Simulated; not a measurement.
# MgB4C: from a guess to a relaxed structure, part 2 of 4

Where does this trial cell of MgB4C go when cell and atoms are let free?

DFT PBE, scalar-relativistic, plane waves, PAW. Earlier steps stand in the parts before.

## Step 3: Rough relaxation on the coarse mesh

input.yaml reads:

```yaml
crystal:
  lattice:
    - [2.85546614, -3.02966506, 0.0]
    - [2.85546614, 3.02966506, 0.0]
    - [0.0, 0.0, 3.38189941]
  atoms:
    - { symbol: Mg, position: [0.0, 0.0, 0.5] }
    - { symbol: B, position: [0.73176285, 0.26823715, 0.76275083] }
    - { symbol: B, position: [0.26823715, 0.73176285, 0.76275083] }
    - { symbol: B, position: [0.73176285, 0.26823715, 0.23724917] }
    - { symbol: B, position: [0.26823715, 0.73176285, 0.23724917] }
    - { symbol: C, position: [0.0, 0.0, 0.0] }
basis:
  ecutwfc: 420
kpoints:
  mp_grid: { grid: [4, 4, 6] }
hamiltonian:
  xc: pbe
scf:
  occupations: { method: gaussian, width: 0.1 }
  lower_state_search: "off"
output:
  forces: true
  stress: true
  eigenvalues: true
relax:
  adjacent_minimum: "off"
  f_tol: 0.04
  max_steps: 70
  cell: { stress_tol: 0.4 }
```

Command:

```
> dft run input.yaml --threads 1 --pin off --max-ram 2048MiB --backend cpu --events-out ev --progress --plain --runs-dir out
```

Standard output:

```text
Warning: RAYON_NUM_THREADS=1 ignored (pool sized by the plan → 1); use --threads N
Engine: dft, x86_64-unknown-linux-gnu
Pseudopotentials: kind: paw
Pseudopotential: Mg, paw, valence charge 10, recommended cutoff 420 eV (normal), Mg.paw
Pseudopotential: B, paw, valence charge 3, recommended cutoff 420 eV (normal), B.paw
Pseudopotential: C, paw, valence charge 4, recommended cutoff 420 eV (normal), C.paw
Functional definition: PBE
  parameter kappa = 0.804
  parameter beta = 0.06672455060314922
  exchange = pbe_x(kappa = kappa, mu = beta*pi^2/3)
  correlation = pbe_c(beta = beta)
Crystal: 6 atoms, lattice volume = 58.514 Å³
Basis set: ecut = 420 eV, 1125 PW (Γ), exchange–correlation on 60×60×48 points (8 copies of the dense FFT grid, shifted against one another)
Bands: 19, of which v1, the nominal top of the filled ones, is band 13 counted from 1 (12 counted from 0)
Symmetry: 8 space group operations
Space group: Cmmm (ITA 65), of the structure as read, at distance tolerance 3.9e-5 Å
k-points: 28 of 96
Non-local potential: Mg, projectors of the file, l = 0: 3, l = 1: 2, l = 2: 1
Non-local potential: B, projectors of the file, l = 0: 2, l = 1: 2, l = 2: 1
Non-local potential: C, projectors of the file, l = 0: 2, l = 1: 2, l = 2: 1
PAW form: soft (Blöchl's): semilocal exchange-correlation on the pseudo side does not see the compensation charge
PAW one-centre angular grid: Mg, 110 points (default); XC on 64 Gauss nodes
PAW one-centre angular grid: B, 110 points (default); XC on 64 Gauss nodes
PAW one-centre angular grid: C, 110 points (default); XC on 64 Gauss nodes
Initial density: superposition of atomic densities (neutral atoms: chi_scale 0, normalization atom), corrected by the library's trained network
Initial wavefunctions: pseudopotential atomic-orbital guess
Functional: x = pbe(κ = 0.804, μ = 0.2195149727645171), c = pbe(β = 0.06672455060314922)
SCF iter   1: F=—  HF=-2785.478167 eV  |F-HF|=—  |Δ(HF+E_count)|=         —  Δρ=1.13e-2  dr2=5.97e-2  ethr=1.77e-3  ⟨swp⟩=5.1  Hψ=2809  notcnv=0
preconditioner: auto → none  [insulator: Δε(μ)=0.143 eV  Ē_g=9.707 eV  σ=0.100 eV  W_gap=0.68  n_scr=10 (ndim 8)  ℏωp=20.6 eV  f_vac=0.000  D(μ)=1.08/eV (n_scr^D=4)  ε∞_Penn≈5.5]
SCF iter   2: F=—  HF=-2785.460572 eV  |F-HF|=—  |Δ(HF+E_count)|=   1.76e-2  Δρ=4.46e-3  dr2=5.76e-3  ethr=2.30e-4  ⟨swp⟩=2.4  Hψ=945  notcnv=0  defer=2
SCF iter   3: F=—  HF=-2785.460511 eV  |F-HF|=—  |Δ(HF+E_count)|=   6.11e-5  Δρ=1.09e-3  dr2=2.70e-4  ethr=2.22e-5  ⟨swp⟩=2.5  Hψ=777  notcnv=0  defer=2
SCF iter   4: F=—  HF=-2785.460623 eV  |F-HF|=—  |Δ(HF+E_count)|=   1.12e-4  Δρ=2.09e-4  dr2=1.58e-5  ethr=1.04e-6  ⟨swp⟩=2.3  Hψ=712  notcnv=0  defer=2
SCF iter   5: F=—  HF=-2785.460595 eV  |F-HF|=—  |Δ(HF+E_count)|=   2.75e-5  Δρ=3.42e-5  dr2=5.12e-7  ethr=6.09e-8  ⟨swp⟩=2.2  Hψ=707  notcnv=0  defer=2
SCF iter   6: F=-2785.460596 eV  HF=-2785.460596 eV  |F-HF|=6.66e-9  |Δ(HF+E_count)|=   1.94e-7  Δρ=5.16e-6  dr2=1.07e-8  ethr=3.85e-10  ⟨swp⟩=9.5  Hψ=2624  notcnv=0
SCF 1 converged in 6 iterations: F = -2785.460596 eV  dr2 = 1.07e-8
relax step   1: F+E_penalty+E_count = -2785.46059558 eV  Δ(F+E_penalty+E_count) = +0.000e0 eV  max|allowed force component| = 2.190e0 eV/Å  Δτ_max = 0.0000 Å  P = +42.275 GPa  Ω = 58.514 Å³  (6 SCF iters, dr2 threshold 1.00e-7 eV, accepted)
Crystal: 6 atoms, lattice volume = 64.512 Å³
Basis set: ecut = 420 eV, 1269 PW (Γ), exchange–correlation on 60×60×48 points (8 copies of the dense FFT grid, shifted against one another)
Initial density: handed on by an earlier stage of this run
Initial wavefunctions: those handed on with the density
iter 1 solved again at ethr=6.42e-4 eV; its pass at ethr=3.10e-3 eV (dr2=1.67e-1 eV) is discarded
SCF iter   1: F=—  HF=-2786.646507 eV  |F-HF|=—  |Δ(HF+E_count)|=         —  Δρ=1.44e-2  dr2=1.69e-1  ethr=6.42e-4  ⟨swp⟩=1.0  Hψ=3300  notcnv=0
preconditioner: auto → Resta (q_TF=auto, 2.345 Å⁻¹)  ε∞=5.5  [insulator: Δε(μ)=0.247 eV  Ē_g=9.220 eV  σ=0.100 eV  W_gap=0.78  n_scr=18 (ndim 8)  ℏωp=19.6 eV  f_vac=0.000  D(μ)=0.84/eV (n_scr^D=4)  ε∞_Penn≈5.5]
SCF iter   2: F=—  HF=-2786.603963 eV  |F-HF|=—  |Δ(HF+E_count)|=   4.25e-2  Δρ=7.36e-3  dr2=4.67e-2  ethr=6.42e-4  ⟨swp⟩=2.6  Hψ=810  notcnv=0
SCF iter   3: F=—  HF=-2786.589939 eV  |F-HF|=—  |Δ(HF+E_count)|=   1.40e-2  Δρ=2.98e-3  dr2=9.20e-3  ethr=1.80e-4  ⟨swp⟩=2.1  Hψ=798  notcnv=0
SCF iter   4: F=—  HF=-2786.588288 eV  |F-HF|=—  |Δ(HF+E_count)|=   1.65e-3  Δρ=7.00e-4  dr2=2.69e-4  ethr=3.54e-5  ⟨swp⟩=2.0  Hψ=776  notcnv=0
SCF iter   5: F=—  HF=-2786.588505 eV  |F-HF|=—  |Δ(HF+E_count)|=   2.17e-4  Δρ=1.23e-4  dr2=9.17e-6  ethr=1.04e-6  ⟨swp⟩=2.0  Hψ=769  notcnv=0  defer=1
SCF iter   6: F=—  HF=-2786.588517 eV  |F-HF|=—  |Δ(HF+E_count)|=   1.15e-5  Δρ=3.20e-5  dr2=6.40e-7  ethr=3.53e-8  ⟨swp⟩=2.0  Hψ=878  notcnv=0  defer=1
SCF iter   7: F=-2786.588517 eV  HF=-2786.588517 eV  |F-HF|=3.27e-8  |Δ(HF+E_count)|=   7.75e-7  Δρ=7.44e-6  dr2=4.03e-8  ethr=2.31e-9  ⟨swp⟩=6.4  Hψ=2317  notcnv=0
SCF 2 converged in 7 iterations: F = -2786.588517 eV  dr2 = 4.03e-8
relax step   2: F+E_penalty+E_count = -2786.58851739 eV  Δ(F+E_penalty+E_count) = -1.128e0 eV  max|allowed force component| = 1.472e0 eV/Å  Δτ_max = 0.0375 Å  P = +23.305 GPa  Ω = 64.512 Å³  energy of the carried Pulay correction = -9.603e-3 eV  (7 SCF iters, dr2 threshold 6.00e-7 eV, accepted)
Crystal: 6 atoms, lattice volume = 71.486 Å³
Basis set: ecut = 420 eV, 1397 PW (Γ), exchange–correlation on 60×60×48 points (8 copies of the dense FFT grid, shifted against one another)
iter 1 solved again at ethr=1.78e-3 eV; its pass at ethr=3.10e-3 eV (dr2=4.64e-1 eV) is discarded
SCF iter   1: F=—  HF=-2787.454502 eV  |F-HF|=—  |Δ(HF+E_count)|=         —  Δρ=1.98e-2  dr2=4.70e-1  ethr=1.78e-3  ⟨swp⟩=1.0  Hψ=3341  notcnv=0
preconditioner: auto → Resta (q_TF=auto, 2.305 Å⁻¹)  ε∞=5.8  [insulator: Δε(μ)=0.238 eV  Ē_g=8.489 eV  σ=0.100 eV  W_gap=0.60  n_scr=18 (ndim 8)  ℏωp=18.6 eV  f_vac=0.000  D(μ)=1.25/eV (n_scr^D=6)  ε∞_Penn≈5.8]
SCF iter   2: F=—  HF=-2787.344565 eV  |F-HF|=—  |Δ(HF+E_count)|=   1.10e-1  Δρ=8.85e-3  dr2=8.64e-2  ethr=1.78e-3  ⟨swp⟩=2.1  Hψ=798  notcnv=0
preconditioner: auto → Kerker (q_TF=auto, 2.305 Å⁻¹)  [metal: Δε(μ)=0.036 eV  Ē_g=8.557 eV  σ=0.100 eV  W_gap=0.20  n_scr=18 (ndim 8)  ℏωp=18.6 eV  f_vac=0.000  D(μ)=1.29/eV (n_scr^D=6)]
SCF iter   3: F=—  HF=-2787.318277 eV  |F-HF|=—  |Δ(HF+E_count)|=   2.63e-2  Δρ=3.85e-3  dr2=1.97e-2  ethr=3.32e-4  ⟨swp⟩=2.1  Hψ=788  notcnv=0
SCF iter   4: F=—  HF=-2787.313087 eV  |F-HF|=—  |Δ(HF+E_count)|=   5.19e-3  Δρ=1.05e-3  dr2=1.04e-3  ethr=7.58e-5  ⟨swp⟩=2.1  Hψ=830  notcnv=0
SCF iter   5: F=—  HF=-2787.313566 eV  |F-HF|=—  |Δ(HF+E_count)|=   4.79e-4  Δρ=2.74e-4  dr2=5.05e-5  ethr=4.01e-6  ⟨swp⟩=2.1  Hψ=745  notcnv=0
SCF iter   6: F=—  HF=-2787.313586 eV  |F-HF|=—  |Δ(HF+E_count)|=   1.99e-5  Δρ=9.03e-5  dr2=6.09e-6  ethr=1.94e-7  ⟨swp⟩=2.0  Hψ=866  notcnv=0
SCF iter   7: F=-2787.313593 eV  HF=-2787.313593 eV  |F-HF|=1.44e-7  |Δ(HF+E_count)|=   7.15e-6  Δρ=2.22e-5  dr2=4.78e-7  ethr=2.31e-9  ⟨swp⟩=6.8  Hψ=2833  notcnv=0
SCF 3 converged in 7 iterations: F = -2787.313593 eV  dr2 = 4.78e-7
relax step   3: F+E_penalty+E_count = -2787.31359289 eV  Δ(F+E_penalty+E_count) = -7.251e-1 eV  max|allowed force component| = 3.959e-1 eV/Å  Δτ_max = 0.0523 Å  P = +4.008 GPa  Ω = 71.486 Å³  energy of the carried Pulay correction = -1.966e-2 eV  (7 SCF iters, dr2 threshold 6.00e-7 eV, accepted)
[... from here on, the SCF cycles and remarks between the steps are left out ...]
relax step   4: F+E_penalty+E_count = -2787.39850368 eV  Δ(F+E_penalty+E_count) = -8.491e-2 eV  max|allowed force component| = 3.400e-1 eV/Å  Δτ_max = 0.0468 Å  P = +2.028 GPa  Ω = 74.672 Å³  energy of the carried Pulay correction = -2.391e-2 eV  (6 SCF iters, dr2 threshold 6.00e-7 eV, accepted)
relax step   5: F+E_penalty+E_count = -2787.41591245 eV  Δ(F+E_penalty+E_count) = -1.741e-2 eV  max|allowed force component| = 2.003e-1 eV/Å  Δτ_max = 0.0487 Å  P = -0.398 GPa  Ω = 78.630 Å³  energy of the carried Pulay correction = -2.892e-2 eV  (6 SCF iters, dr2 threshold 6.00e-7 eV, accepted)
relax step   6: F+E_penalty+E_count = -2787.42015197 eV  Δ(F+E_penalty+E_count) = -4.240e-3 eV  max|allowed force component| = 1.416e-2 eV/Å  Δτ_max = 0.0052 Å  P = +0.009 GPa  Ω = 77.836 Å³  energy of the carried Pulay correction = -2.794e-2 eV  (5 SCF iters, dr2 threshold 6.00e-7 eV, accepted)
relax step   7: F+E_penalty+E_count = -2787.50652247 eV  Δ(F+E_penalty+E_count) = -8.637e-2 eV  max|allowed force component| = 3.970e-2 eV/Å  Δτ_max = 0.0000 Å  P = +0.995 GPa  Ω = 77.836 Å³  stress off target by 1.37e0 GPa  SCF on the basis re-selected at this cell (its energy is not comparable with the rows above)  (7 SCF iters)
relax step   8: F+E_penalty+E_count = -2787.52607225 eV  Δ(F+E_penalty+E_count) = -1.955e-2 eV  max|allowed force component| = 6.488e-2 eV/Å  Δτ_max = 0.0372 Å  P = +0.601 GPa  Ω = 80.535 Å³  energy of the carried Pulay correction = -2.729e-3 eV  (6 SCF iters, dr2 threshold 6.00e-7 eV, accepted)
relax step   9: F+E_penalty+E_count = -2787.54368980 eV  Δ(F+E_penalty+E_count) = -1.762e-2 eV  max|allowed force component| = 5.520e-2 eV/Å  Δτ_max = 0.0673 Å  P = +0.536 GPa  Ω = 84.608 Å³  energy of the carried Pulay correction = -7.913e-3 eV  (7 SCF iters, dr2 threshold 6.00e-7 eV, accepted)
relax step  10: F+E_penalty+E_count = -2787.54667008 eV  Δ(F+E_penalty+E_count) = -2.980e-3 eV  max|allowed force component| = 8.575e-2 eV/Å  Δτ_max = 0.0539 Å  P = +0.484 GPa  Ω = 87.141 Å³  energy of the carried Pulay correction = -1.167e-2 eV  (7 SCF iters, dr2 threshold 6.00e-7 eV, accepted)
relax step  11: F+E_penalty+E_count = -2787.55168987 eV  Δ(F+E_penalty+E_count) = -5.020e-3 eV  max|allowed force component| = 3.542e-2 eV/Å  Δτ_max = 0.0069 Å  P = +0.069 GPa  Ω = 86.895 Å³  energy of the carried Pulay correction = -1.089e-2 eV  (5 SCF iters, dr2 threshold 6.00e-7 eV, accepted)
relax step  12: F+E_penalty+E_count = -2787.55374369 eV  Δ(F+E_penalty+E_count) = -2.054e-3 eV  max|allowed force component| = 4.898e-3 eV/Å  Δτ_max = 0.0114 Å  P = -0.065 GPa  Ω = 86.719 Å³  energy of the carried Pulay correction = -1.021e-2 eV  (7 SCF iters, accepted)
relax step  13: F+E_penalty+E_count = -2787.57543112 eV  Δ(F+E_penalty+E_count) = -2.169e-2 eV  max|allowed force component| = 9.788e-3 eV/Å  Δτ_max = 0.0000 Å  P = +0.037 GPa  Ω = 86.719 Å³  stress off target by 4.41e-1 GPa  SCF on the basis re-selected at this cell (its energy is not comparable with the rows above)  (5 SCF iters)
relax step  14: F+E_penalty+E_count = -2787.58464485 eV  Δ(F+E_penalty+E_count) = -9.214e-3 eV  max|allowed force component| = 3.794e-2 eV/Å  Δτ_max = 0.0453 Å  P = +0.483 GPa  Ω = 87.667 Å³  energy of the carried Pulay correction = -1.482e-4 eV  (7 SCF iters, dr2 threshold 4.86e-7 eV, accepted)
relax step  15: F+E_penalty+E_count = -2787.58603429 eV  Δ(F+E_penalty+E_count) = -1.389e-3 eV  max|allowed force component| = 1.864e-1 eV/Å  Δτ_max = 0.0429 Å  P = -0.006 GPa  Ω = 89.679 Å³  energy of the carried Pulay correction = -1.634e-3 eV  (7 SCF iters, dr2 threshold 6.00e-7 eV, accepted)
relax step  16: F+E_penalty+E_count = -2787.58895178 eV  Δ(F+E_penalty+E_count) = -2.917e-3 eV  max|allowed force component| = 1.592e-2 eV/Å  Δτ_max = 0.0078 Å  P = +0.221 GPa  Ω = 89.733 Å³  energy of the carried Pulay correction = -1.425e-3 eV  (5 SCF iters, dr2 threshold 6.00e-7 eV, accepted)
relax step  17: F+E_penalty+E_count = -2787.58920825 eV  Δ(F+E_penalty+E_count) = -2.565e-4 eV  max|allowed force component| = 4.648e-4 eV/Å  Δτ_max = 0.0002 Å  P = +0.046 GPa  Ω = 89.718 Å³  energy of the carried Pulay correction = -1.378e-3 eV  (4 SCF iters, dr2 threshold 5.59e-7 eV, accepted)
iter 1 solved again at ethr=1.98e-7 eV; its pass at ethr=3.10e-3 eV (dr2=5.14e-5 eV) is discarded
SCF iter   1: F=—  HF=-2787.594236 eV  |F-HF|=—  |Δ(HF+E_count)|=         —  Δρ=2.05e-4  dr2=3.95e-6  ethr=1.98e-7  ⟨swp⟩=3.5  Hψ=4223  notcnv=0
preconditioner: auto → LDOS  [insulator: Δε(μ)=0.357 eV  Ē_g=8.275 eV  σ=0.100 eV  W_gap=0.78  n_scr=18 (ndim 8)  ℏωp=16.6 eV  f_vac=0.119  D(μ)=0.92/eV (n_scr^D=4)  ε∞_Penn≈5.0  β→1.0]
SCF iter   2: F=—  HF=-2787.594310 eV  |F-HF|=—  |Δ(HF+E_count)|=   7.46e-5  Δρ=1.32e-5  dr2=1.05e-7  ethr=1.52e-8  ⟨swp⟩=2.0  Hψ=784  notcnv=0
SCF iter   3: F=—  HF=-2787.594311 eV  |F-HF|=—  |Δ(HF+E_count)|=   1.05e-6  Δρ=6.72e-6  dr2=6.14e-8  ethr=1.48e-11  ⟨swp⟩=8.0  Hψ=2656  notcnv=0
SCF iter   4: F=-2787.594311 eV  HF=-2787.594311 eV  |F-HF|=1.61e-10  |Δ(HF+E_count)|=   1.08e-8  Δρ=8.02e-7  dr2=6.70e-10  ethr=1.48e-11  ⟨swp⟩=3.4  Hψ=2062  notcnv=0
SCF 18 converged in 4 iterations: F = -2787.594311 eV  dr2 = 6.70e-10
relax step  18: F+E_penalty+E_count = -2787.59431121 eV  Δ(F+E_penalty+E_count) = -5.103e-3 eV  max|allowed force component| = 3.376e-3 eV/Å  Δτ_max = 0.0000 Å  P = +0.061 GPa  Ω = 89.718 Å³  stress off target by 1.50e-1 GPa  SCF on the basis re-selected at this cell (its energy is not comparable with the rows above)  (4 SCF iters)
basis re-selected at this cell: Δ(F+E_penalty+E_count) = -5.103e-3 eV, ΔP = +0.015 GPa vs the last step (what re-selecting the basis moved, of the pressure what is left beyond the Pulay correction that the steps carried, after the strain that the cell walked since its last selection, with what the two solves' SCF thresholds leave and, on support functions, any second-order correction that the steps lacked; it is no measure of the basis error at this ecutwfc). This SCF's stress stands 1.50e-1 GPa from its target on what of the cell is left free (relax.cell.stress_tol is 4.00e-1 GPa) and its largest allowed force component is 3.38e-3 eV/Å (relax.f_tol is 4.00e-2 eV/Å): within both
SCF converged after 4 iterations
Free energy (F): -2787.594311 eV
Harris-Foulkes:  -2787.594311 eV  (|F-HF|=1.61e-10)
Internal energy: -2787.589699 eV  (E = F + TS)
E sigma→0 (E₀):  -2787.592005 eV
Entropy (-TS):   -0.004613 eV (-0.769 meV/atom)
Fermi energy:    3.813862 eV
--- Per-component energies (eV) ---
  E_band       = -400.462102
  E_kinetic    = 333.326219
  E_local      = -2616.026790  (includes V_loc(G=0)·N_el)
  E_nonlocal   = 172.483336
  E_hartree    = 991.516915
  E_xc         = -196.530256
  E_vxc        = -237.471312  (∫ρ·V_xc dr)
  E_paw        = -700.972203  (= ΣΔE_a)
  E_vpaw       = -35.807945  (= ΣTr[D̂ρ^β])
  E_aug_tail   = -0.000008  (compensation charges beyond the density's cutoff)
  E_ewald      = -771.386911
  E_smearing   = -0.004613  (= −TS)
  E_closure    = -0.000000  (closes the sum)
  Σ components = -2787.594311   (vs F -2787.594311, Δ=0.00e0)
--- Forces (eV/Å), atoms counted from 1 ---
  atom   1  Mg    -0.00000000    -0.00000000     0.00000000
  atom   2  B      0.00000000    -0.00337612     0.00122824
  atom   3  B     -0.00000000     0.00337612     0.00122824
  atom   4  B      0.00000000    -0.00337612    -0.00122824
  atom   5  B     -0.00000000     0.00337612    -0.00122824
  atom   6  C     -0.00000000     0.00000000     0.00000000
  max |Σ_I F_I| component: 1.39e-17 eV/Å
--- Stress (GPa, compression-positive) ---
       -0.080361      -0.000000      -0.000000
       -0.000000       0.149597       0.000000
       -0.000000       0.000000       0.112515
  P = ⅓ Tr σ = 0.0606 GPa (0.606 kbar)
--- Band table (eV; the first three rows and the last of 28) ---
  k-point 0: bands = ["-70.7803", "-37.6038", "-37.5443", "-37.5242", "-9.4675", "-5.7809", "-3.6888", "-0.5878", "-0.1857", "-0.0081", "0.2065", "0.6348", "1.1050", "4.7992", "5.6272", "6.6429", "6.7721", "8.4008", "8.5936"]
  k-point 1: bands = ["-70.7803", "-37.6035", "-37.5452", "-37.5240", "-9.2698", "-5.6196", "-3.7377", "-1.7901", "-0.7818", "0.2874", "0.7614", "1.0458", "1.2673", "5.0254", "6.0319", "6.8106", "6.8702", "6.9872", "8.4905"]
  k-point 2: bands = ["-70.7803", "-37.6028", "-37.5469", "-37.5235", "-8.7779", "-5.2003", "-4.4228", "-2.2334", "-1.9271", "0.9151", "1.1582", "1.2644", "1.6551", "4.7285", "5.2434", "5.8767", "6.7512", "7.5355", "8.3010"]
  k-point 27: bands = ["-70.7804", "-37.6025", "-37.5477", "-37.5233", "-8.1812", "-5.7705", "-4.0424", "-3.9535", "-0.9230", "0.5718", "0.8587", "1.2908", "2.6433", "5.1768", "5.2072", "6.4702", "6.6086", "6.6874", "7.7099"]
--- Relaxed structure (15 steps of the walk, 15 accepted, 3 SCFs on fresh bases) ---
  F+E_penalty+E_count = -2787.59431121 eV   max|allowed force component| = 3.376e-3 eV/Å   (the final SCF, on the basis selected at the relaxed cell)
  cell:  # Å, volume = 89.7179 Å³
    - [2.862437669164225, -4.326836723899459, 0.0]
    - [2.862437669164225, 4.326836723899459, 0.0]
    - [0.0, 0.0, 3.6219496683167716]
  atoms:
    - { symbol: Mg, position: [-5.725792923052714e-19, 5.72579292305271e-19, 0.5] }
    - { symbol: B, position: [0.7893525220702707, 0.21064747792972927, 0.7730837690841671] }
    - { symbol: B, position: [0.21064747792972927, 0.7893525220702707, 0.7730837690841671] }
    - { symbol: B, position: [0.7893525220702707, 0.21064747792972927, 0.22691623091583304] }
    - { symbol: B, position: [0.21064747792972927, 0.7893525220702707, 0.22691623091583304] }
    - { symbol: C, position: [-5.725792923052714e-19, 5.72579292305271e-19, 1.3357904846800086e-21] }
```

It took 25 s on 1 thread of Intel Xeon 6975P-C (Granite Rapids), shared host; peak memory 0.39 GiB.

Step by step:

```
step  E - E(step 1) (eV/cell)  largest force component (eV/Å)  pressure (GPa)  volume (Å³)
   1                   0.0000                          2.1904           42.27        58.51
   2                  -1.1279                          1.4720           23.30        64.51
   3                  -1.8530                          0.3959            4.01        71.49
   4                  -1.9379                          0.3400            2.03        74.67
   5                  -1.9553                          0.2003           -0.40        78.63
   6                  -1.9596                          0.0142            0.01        77.84
   7                  -2.0459                          0.0397            0.99        77.84
   8                  -2.0655                          0.0649            0.60        80.54
   9                  -2.0831                          0.0552            0.54        84.61
  10                  -2.0861                          0.0857            0.48        87.14
  11                  -2.0911                          0.0354            0.07        86.89
  12                  -2.0931                          0.0049           -0.07        86.72
  13                  -2.1148                          0.0098            0.04        86.72
  14                  -2.1240                          0.0379            0.48        87.67
  15                  -2.1254                          0.1864           -0.01        89.68
  16                  -2.1284                          0.0159            0.22        89.73
  17                  -2.1286                          0.0005            0.05        89.72
  18                  -2.1337                          0.0034            0.06        89.72
```

Step 1 is the start. Steps 7, 13, 18 each repeat the geometry before them on a plane-wave basis chosen anew, so the energy can jump there without any move.

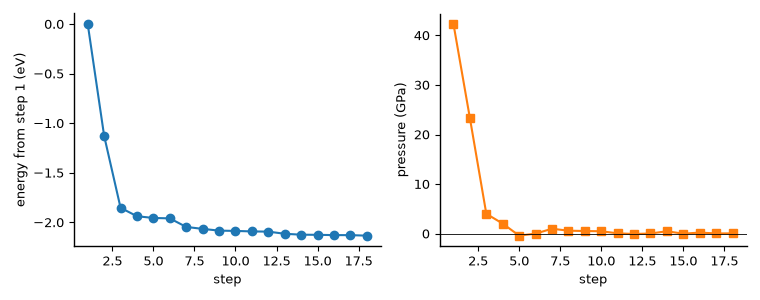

Energy and pressure along the relaxation.

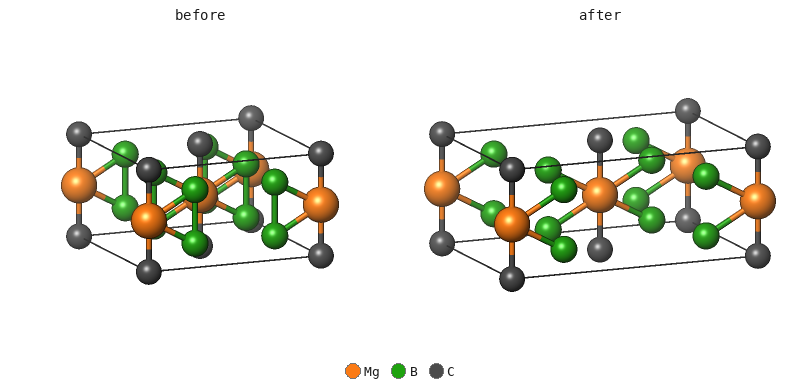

Before and after, at one scale.

Lengths and angles in the start's conventional setting:

|  | before | after | change |
| --- | --- | --- | --- |
| a (Å) | 5.711 | 5.725 | +0.2 % |
| b (Å) | 6.059 | 8.654 | +42.8 % |
| c (Å) | 3.382 | 3.622 | +7.1 % |
| volume (Å³/atom) | 9.75 | 14.95 | +53.3 % |
| shortest distance (Å) | 1.605 | 1.644 | +2.4 % |
| space group (0.01 Å) | Cmmm | Cmmm | same |

The run keeps the 8 symmetry operations of the start, so it could not have lowered the symmetry.

[end of part 2 of 4]
